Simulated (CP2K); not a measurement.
# NEXAFS of fluoroethylene carbonate from linear-response TDDFT, part 2 of 3

Wanted: line positions and strengths at the C K edge of fluoroethylene carbonate.

CP2K 2026.2; core excitations of fluoroethylene carbonate by linear-response TDDFT with core-valence separation.

So far. Step 2 (Relaxing the start structure): The optimisation converged. Bond lengths (Å): F1–C2 1.403, C2–C3 1.523, C2–O7 1.414, C3–O4 1.446, O4–C5 1.367, C5–O6 1.196, C5–O7 1.403, C–H 1.094 to 1.099.

## (4) GW2X correction, C K edge

Level of this step: core excitations by linear-response TDDFT with core-valence separation, all-electron GAPW, PBEh(45%), GW2X correction of the core level (CP2K).

Changed: GW2X switched on. The orbitals of the earlier run with this functional and basis are copied in, so most of the SCF is skipped.

run.inp

```
&GLOBAL
  PROJECT mol
  RUN_TYPE ENERGY
  PRINT_LEVEL LOW
  PREFERRED_DIAG_LIBRARY SCALAPACK
&END GLOBAL
&FORCE_EVAL
  &DFT
    BASIS_SET_FILE_NAME EMSL_BASIS_SETS
    POTENTIAL_FILE_NAME POTENTIAL
    AUTO_BASIS RI_XAS MEDIUM
    CHARGE 0
    &MGRID
      CUTOFF 300
      REL_CUTOFF 50
      NGRIDS 5
    &END MGRID
    &QS
      METHOD GAPW
    &END QS
    &POISSON
      PERIODIC NONE
      PSOLVER WAVELET
    &END POISSON
    &SCF
      SCF_GUESS RESTART
      EPS_SCF 1.0E-07
      MAX_SCF 60
    &END SCF
    &XC
      &XC_FUNCTIONAL
        &HYB_GGA_XC_PBEH
          _BETA 0.45
        &END HYB_GGA_XC_PBEH
      &END XC_FUNCTIONAL
      &HF
        FRACTION 0.45
        &MEMORY
          MAX_MEMORY 3600
        &END MEMORY
      &END HF
    &END XC
    &XAS_TDP
      &DONOR_STATES
        DEFINE_EXCITED BY_INDEX
        ATOM_LIST 2 3 5
        STATE_TYPES 1s 1s 1s
        N_SEARCH 7
        LOCALIZE
      &END DONOR_STATES
      TAMM_DANCOFF T
      N_EXCITED 30
      GRID C 150 200
      &KERNEL
        RI_REGION 3
        &XC_FUNCTIONAL
          &HYB_GGA_XC_PBEH
            _BETA 0.45
          &END HYB_GGA_XC_PBEH
        &END XC_FUNCTIONAL
        &EXACT_EXCHANGE
          FRACTION 0.45
        &END EXACT_EXCHANGE
      &END KERNEL
      &GW2X
      &END GW2X
    &END XAS_TDP
    &LOCALIZE
    &END LOCALIZE
  &END DFT
  &SUBSYS
    &CELL
      ABC 13 13 13
      PERIODIC NONE
    &END CELL
    &TOPOLOGY
      &CENTER_COORDINATES
      &END CENTER_COORDINATES
    &END TOPOLOGY
    &COORD
      F    -1.136066    1.174984   -1.060594
      C    -0.581248    0.762982    0.160665
      C    -0.624768   -0.756849    0.243516
      O     0.636653   -1.141284   -0.348794
      C     1.472815   -0.060477   -0.344932
      O     2.613026   -0.066870   -0.706824
      O     0.800206    1.063495    0.158791
      H    -1.075339    1.322414    0.962362
      H    -1.441964   -1.183612   -0.346168
      H    -0.663317   -1.114784    1.281977
    &END COORD
    &KIND F
      BASIS_SET aug-cc-pVDZ
      POTENTIAL ALL
    &END KIND
    &KIND C
      BASIS_SET aug-cc-pVDZ
      POTENTIAL ALL
    &END KIND
    &KIND O
      BASIS_SET aug-cc-pVDZ
      POTENTIAL ALL
    &END KIND
    &KIND H
      BASIS_SET aug-cc-pVDZ
      POTENTIAL ALL
    &END KIND
  &END SUBSYS
&END FORCE_EVAL
```

Run with:

```
OMP_NUM_THREADS=2 cp2k.psmp -i run.inp -o run.out
```

Numbers of over 12 decimals in the logs are rounded to 6 here.

The program printed:

```text
 [... SCF ...]
 Total energy:                                              -441.257337
 [...]
  # Start of calculations for donor state of type 1s for atom   3 of kind C
    The following localized MO(s) have been associated with the donor state(s)
    based on the overlap with the components of a minimal STO basis:
                                             Spin   MO index     overlap(sum)
                                                1          7          0.99364
    The next best overlap for spin 1 is 0.00000 for MO with index    1
    Mulliken population analysis retricted to the associated MO(s) yields:
                                                  Spin  MO index     charge
                                                     1         7      0.994
    - GW2X correction for donor MO with spin  1 and MO index    7:
                             iteration                convergence (eV)
                                     1                       11.408273
                                     2                        1.185099
                                     3                        0.006500
      Final GW2X shift for this donor MO (eV):   6.489150
    Calculations done:
    First singlet XAS excitation energy (eV):                291.657999
    Ionization potentials for XPS (GW2X):                    295.298584
  # Start of calculations for donor state of type 1s for atom   5 of kind C
    The following localized MO(s) have been associated with the donor state(s)
    based on the overlap with the components of a minimal STO basis:
                                             Spin   MO index     overlap(sum)
                                                1          5          1.00399
    The next best overlap for spin 1 is 0.00000 for MO with index    1
    Mulliken population analysis retricted to the associated MO(s) yields:
                                                  Spin  MO index     charge
                                                     1         5      1.005
    - GW2X correction for donor MO with spin  1 and MO index    5:
                             iteration                convergence (eV)
                                     1                       11.246007
[...]
Final GW2X shift for this donor MO (eV):   6.752410
    Calculations done:
    First singlet XAS excitation energy (eV):                291.921774
    Ionization potentials for XPS (GW2X):                    298.363996
  # Computing the RI 3-center Exchange integrals for batch    2(/   2) of 1 atoms of kind: C
  # Start of calculations for donor state of type 1s for atom   2 of kind C
    The following localized MO(s) have been associated with the donor state(s)
    based on the overlap with the components of a minimal STO basis:
                                             Spin   MO index     overlap(sum)
                                                1          6          0.99378
    The next best overlap for spin 1 is 0.00000 for MO with index    1
    Mulliken population analysis retricted to the associated MO(s) yields:
                                                  Spin  MO index     charge
                                                     1         6      0.994
    - GW2X correction for donor MO with spin  1 and MO index    6:
                             iteration                convergence (eV)
[...]
2                        1.099334
                                     3                        0.005351
      Final GW2X shift for this donor MO (eV):   6.605617
    Calculations done:
    First singlet XAS excitation energy (eV):                293.711399
    Ionization potentials for XPS (GW2X):                    297.443789
  !===========================================================================!
  !     End of TDDFPT driven X-rays absorption spectroscopy calculations      !
  !===========================================================================!
 ENERGY| Total FORCE_EVAL ( QS ) energy [hartree]           -439.427010
```

It took 36 s on 2 threads of Arm Neoverse V1, shared host; peak memory 2.1 GiB.

The closing ENERGY line (-439.427 Ha) differs from the SCF total energy (-441.257 Ha); it is printed after the GW2X step and isn't used here.

Against PBEh(45%) in aug-cc-pVDZ, the leading lines move by +6.60 eV (C2, to 293.71), +6.49 eV (C3, to 291.66) and +6.75 eV (C5, to 291.92).

```tsv
atom	GW2X shift (eV)	core ionisation energy (eV)	leading line (eV)	term value (eV)
C2	6.61	297.44	293.71	3.73
C3	6.49	295.30	291.66	3.64
C5	6.75	298.36	291.92	6.44
```

## (5) Another functional, C K edge

Changed: functional from PBEh(45%) to PBE0.

run.inp

```
&GLOBAL
  PROJECT mol
  RUN_TYPE ENERGY
  PRINT_LEVEL LOW
  PREFERRED_DIAG_LIBRARY SCALAPACK
&END GLOBAL
&FORCE_EVAL
  &DFT
    BASIS_SET_FILE_NAME EMSL_BASIS_SETS
    POTENTIAL_FILE_NAME POTENTIAL
    AUTO_BASIS RI_XAS MEDIUM
    CHARGE 0
    &MGRID
      CUTOFF 300
      REL_CUTOFF 50
      NGRIDS 5
    &END MGRID
    &QS
      METHOD GAPW
    &END QS
    &POISSON
      PERIODIC NONE
      PSOLVER WAVELET
    &END POISSON
    &SCF
      SCF_GUESS ATOMIC
      EPS_SCF 1.0E-07
      MAX_SCF 60
    &END SCF
    &XC
      &XC_FUNCTIONAL
        &HYB_GGA_XC_PBEH
        &END HYB_GGA_XC_PBEH
      &END XC_FUNCTIONAL
      &HF
        FRACTION 0.25
        &MEMORY
          MAX_MEMORY 3600
        &END MEMORY
      &END HF
    &END XC
    &XAS_TDP
      &DONOR_STATES
        DEFINE_EXCITED BY_INDEX
        ATOM_LIST 2 3 5
        STATE_TYPES 1s 1s 1s
        N_SEARCH 7
        LOCALIZE
      &END DONOR_STATES
      TAMM_DANCOFF T
      N_EXCITED 30
      GRID C 150 200
      &KERNEL
        RI_REGION 3
        &XC_FUNCTIONAL
          &HYB_GGA_XC_PBEH
          &END HYB_GGA_XC_PBEH
        &END XC_FUNCTIONAL
        &EXACT_EXCHANGE
          FRACTION 0.25
        &END EXACT_EXCHANGE
      &END KERNEL
    &END XAS_TDP
    &LOCALIZE
    &END LOCALIZE
  &END DFT
  &SUBSYS
    &CELL
      ABC 13 13 13
      PERIODIC NONE
    &END CELL
    &TOPOLOGY
      &CENTER_COORDINATES
      &END CENTER_COORDINATES
    &END TOPOLOGY
    &COORD
      F    -1.136066    1.174984   -1.060594
      C    -0.581248    0.762982    0.160665
      C    -0.624768   -0.756849    0.243516
      O     0.636653   -1.141284   -0.348794
      C     1.472815   -0.060477   -0.344932
      O     2.613026   -0.066870   -0.706824
      O     0.800206    1.063495    0.158791
      H    -1.075339    1.322414    0.962362
      H    -1.441964   -1.183612   -0.346168
      H    -0.663317   -1.114784    1.281977
    &END COORD
    &KIND F
      BASIS_SET aug-cc-pVDZ
      POTENTIAL ALL
    &END KIND
    &KIND C
      BASIS_SET aug-cc-pVDZ
      POTENTIAL ALL
    &END KIND
    &KIND O
      BASIS_SET aug-cc-pVDZ
      POTENTIAL ALL
    &END KIND
    &KIND H
      BASIS_SET aug-cc-pVDZ
      POTENTIAL ALL
    &END KIND
  &END SUBSYS
&END FORCE_EVAL
```

The program printed:

```text
 [... SCF ...]
 Total energy:                                              -441.251387
 [...]
  # Start of calculations for donor state of type 1s for atom   3 of kind C
    The following localized MO(s) have been associated with the donor state(s)
    based on the overlap with the components of a minimal STO basis:
                                             Spin   MO index     overlap(sum)
                                                1          7          0.99252
[...]
Mulliken population analysis retricted to the associated MO(s) yields:
                                                  Spin  MO index     charge
                                                     1         6      0.992
    Calculations done:
    First singlet XAS excitation energy (eV):                281.431889
  !===========================================================================!
  !     End of TDDFPT driven X-rays absorption spectroscopy calculations      !
  !===========================================================================!
 ENERGY| Total FORCE_EVAL ( QS ) energy [hartree]           -441.251387
```

Wall time 83 s (2 threads); peak memory 1.9 GiB; 2.4 min of CPU time.

Against PBEh(45%) in aug-cc-pVDZ, the leading lines move by -5.68 eV (C2, to 281.43), -5.77 eV (C3, to 279.40) and -4.87 eV (C5, to 280.30); the strength of C2's goes from 0.0681 to 0.0225, so the two may not be the same state. The next line of C2 over the strength cut lies 0.24 eV higher, against 0.62.

## (6) Another basis, C K edge

Changed: basis from aug-cc-pVDZ to pc-1.

run.inp

```
&GLOBAL
  PROJECT mol
  RUN_TYPE ENERGY
  PRINT_LEVEL LOW
  PREFERRED_DIAG_LIBRARY SCALAPACK
&END GLOBAL
&FORCE_EVAL
  &DFT
    BASIS_SET_FILE_NAME EMSL_BASIS_SETS
    POTENTIAL_FILE_NAME POTENTIAL
    AUTO_BASIS RI_XAS MEDIUM
    CHARGE 0
    &MGRID
      CUTOFF 300
      REL_CUTOFF 50
      NGRIDS 5
    &END MGRID
    &QS
      METHOD GAPW
    &END QS
    &POISSON
      PERIODIC NONE
      PSOLVER WAVELET
    &END POISSON
    &SCF
      SCF_GUESS ATOMIC
      EPS_SCF 1.0E-07
      MAX_SCF 60
    &END SCF
    &XC
      &XC_FUNCTIONAL
        &HYB_GGA_XC_PBEH
          _BETA 0.45
        &END HYB_GGA_XC_PBEH
      &END XC_FUNCTIONAL
      &HF
        FRACTION 0.45
        &MEMORY
          MAX_MEMORY 3600
        &END MEMORY
      &END HF
    &END XC
    &XAS_TDP
      &DONOR_STATES
        DEFINE_EXCITED BY_INDEX
        ATOM_LIST 2 3 5
        STATE_TYPES 1s 1s 1s
        N_SEARCH 7
        LOCALIZE
      &END DONOR_STATES
      TAMM_DANCOFF T
      N_EXCITED 30
      GRID C 150 200
      &KERNEL
        RI_REGION 3
        &XC_FUNCTIONAL
          &HYB_GGA_XC_PBEH
            _BETA 0.45
          &END HYB_GGA_XC_PBEH
        &END XC_FUNCTIONAL
        &EXACT_EXCHANGE
          FRACTION 0.45
        &END EXACT_EXCHANGE
      &END KERNEL
    &END XAS_TDP
    &LOCALIZE
    &END LOCALIZE
  &END DFT
  &SUBSYS
    &CELL
      ABC 13 13 13
      PERIODIC NONE
    &END CELL
    &TOPOLOGY
      &CENTER_COORDINATES
      &END CENTER_COORDINATES
    &END TOPOLOGY
    &COORD
      F    -1.136066    1.174984   -1.060594
      C    -0.581248    0.762982    0.160665
      C    -0.624768   -0.756849    0.243516
      O     0.636653   -1.141284   -0.348794
      C     1.472815   -0.060477   -0.344932
      O     2.613026   -0.066870   -0.706824
      O     0.800206    1.063495    0.158791
      H    -1.075339    1.322414    0.962362
      H    -1.441964   -1.183612   -0.346168
      H    -0.663317   -1.114784    1.281977
    &END COORD
    &KIND F
      BASIS_SET pc-1
      POTENTIAL ALL
    &END KIND
    &KIND C
      BASIS_SET pc-1
      POTENTIAL ALL
    &END KIND
    &KIND O
      BASIS_SET pc-1
      POTENTIAL ALL
    &END KIND
    &KIND H
      BASIS_SET pc-1
      POTENTIAL ALL
    &END KIND
  &END SUBSYS
&END FORCE_EVAL
```

The program printed:

```text
 [... SCF ...]
 Total energy:                                              -441.090788
 [...]
  # Start of calculations for donor state of type 1s for atom   3 of kind C
    The following localized MO(s) have been associated with the donor state(s)
    based on the overlap with the components of a minimal STO basis:
                                             Spin   MO index     overlap(sum)
                                                1          7          0.99883
[...]
Mulliken population analysis retricted to the associated MO(s) yields:
                                                  Spin  MO index     charge
                                                     1         6      0.999
    Calculations done:
    First singlet XAS excitation energy (eV):                286.912685
  !===========================================================================!
  !     End of TDDFPT driven X-rays absorption spectroscopy calculations      !
  !===========================================================================!
 ENERGY| Total FORCE_EVAL ( QS ) energy [hartree]           -441.090788
```

Wall time 44 s (2 threads); peak memory 1.3 GiB; 70 s of CPU time.

Against PBEh(45%) in aug-cc-pVDZ, the leading lines move by -0.20 eV (C2, to 286.91), -0.26 eV (C3, to 284.91) and -0.23 eV (C5, to 284.94); the strength of C2's goes from 0.0681 to 0.0771.

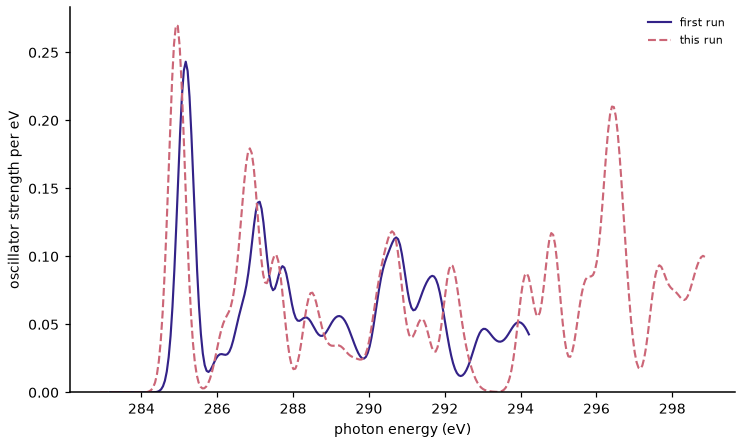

This run beside the first.

## (7) Full TDDFT, C K edge

Changed: the Tamm–Dancoff approximation dropped. The orbitals of the earlier run with this functional and basis are copied in, so most of the SCF is skipped.

run.inp

```
&GLOBAL
  PROJECT mol
  RUN_TYPE ENERGY
  PRINT_LEVEL LOW
  PREFERRED_DIAG_LIBRARY SCALAPACK
&END GLOBAL
&FORCE_EVAL
  &DFT
    BASIS_SET_FILE_NAME EMSL_BASIS_SETS
    POTENTIAL_FILE_NAME POTENTIAL
    AUTO_BASIS RI_XAS MEDIUM
    CHARGE 0
    &MGRID
      CUTOFF 300
      REL_CUTOFF 50
      NGRIDS 5
    &END MGRID
    &QS
      METHOD GAPW
    &END QS
    &POISSON
      PERIODIC NONE
      PSOLVER WAVELET
    &END POISSON
    &SCF
      SCF_GUESS RESTART
      EPS_SCF 1.0E-07
      MAX_SCF 60
    &END SCF
    &XC
      &XC_FUNCTIONAL
        &HYB_GGA_XC_PBEH
          _BETA 0.45
        &END HYB_GGA_XC_PBEH
      &END XC_FUNCTIONAL
      &HF
        FRACTION 0.45
        &MEMORY
          MAX_MEMORY 3600
        &END MEMORY
      &END HF
    &END XC
    &XAS_TDP
      &DONOR_STATES
        DEFINE_EXCITED BY_INDEX
        ATOM_LIST 2 3 5
        STATE_TYPES 1s 1s 1s
        N_SEARCH 7
        LOCALIZE
      &END DONOR_STATES
      TAMM_DANCOFF F
      N_EXCITED 30
      GRID C 150 200
      &KERNEL
        RI_REGION 3
        &XC_FUNCTIONAL
          &HYB_GGA_XC_PBEH
            _BETA 0.45
          &END HYB_GGA_XC_PBEH
        &END XC_FUNCTIONAL
        &EXACT_EXCHANGE
          FRACTION 0.45
        &END EXACT_EXCHANGE
      &END KERNEL
    &END XAS_TDP
    &LOCALIZE
    &END LOCALIZE
  &END DFT
  &SUBSYS
    &CELL
      ABC 13 13 13
      PERIODIC NONE
    &END CELL
    &TOPOLOGY
      &CENTER_COORDINATES
      &END CENTER_COORDINATES
    &END TOPOLOGY
    &COORD
      F    -1.136066    1.174984   -1.060594
      C    -0.581248    0.762982    0.160665
      C    -0.624768   -0.756849    0.243516
      O     0.636653   -1.141284   -0.348794
      C     1.472815   -0.060477   -0.344932
      O     2.613026   -0.066870   -0.706824
      O     0.800206    1.063495    0.158791
      H    -1.075339    1.322414    0.962362
      H    -1.441964   -1.183612   -0.346168
      H    -0.663317   -1.114784    1.281977
    &END COORD
    &KIND F
      BASIS_SET aug-cc-pVDZ
      POTENTIAL ALL
    &END KIND
    &KIND C
      BASIS_SET aug-cc-pVDZ
      POTENTIAL ALL
    &END KIND
    &KIND O
      BASIS_SET aug-cc-pVDZ
      POTENTIAL ALL
    &END KIND
    &KIND H
      BASIS_SET aug-cc-pVDZ
      POTENTIAL ALL
    &END KIND
  &END SUBSYS
&END FORCE_EVAL
```

The program printed:

```text
 [... SCF ...]
 Total energy:                                              -441.257337
 [...]
  # Start of calculations for donor state of type 1s for atom   3 of kind C
    The following localized MO(s) have been associated with the donor state(s)
    based on the overlap with the components of a minimal STO basis:
                                             Spin   MO index     overlap(sum)
                                                1          7          0.99364
[...]
Mulliken population analysis retricted to the associated MO(s) yields:
                                                  Spin  MO index     charge
                                                     1         6      0.994
    Calculations done:
    First singlet XAS excitation energy (eV):                287.103499
  !===========================================================================!
  !     End of TDDFPT driven X-rays absorption spectroscopy calculations      !
  !===========================================================================!
 ENERGY| Total FORCE_EVAL ( QS ) energy [hartree]           -441.257337
```

The job ended after 34 s (2 threads; peak memory 1.9 GiB).

Against PBEh(45%) in aug-cc-pVDZ, the leading lines move by -0.01 eV (C2, to 287.10), 0.00 eV (C3, to 285.17) and 0.00 eV (C5, to 285.17).

(Continued in part 3 of 3.)

[Banner, clock and machine lines of the logs are left out without a mark of their own.]

[Logs are printed without paths, hosts, clocks, repeated set-up lines and the standing remarks that a program may print on its own settings, such as how far it seeks lower states.]

[Hosts, paths, dates, database ids (printed as entryN), source tags and the programs' standing remarks are cut or masked in the printed files.]
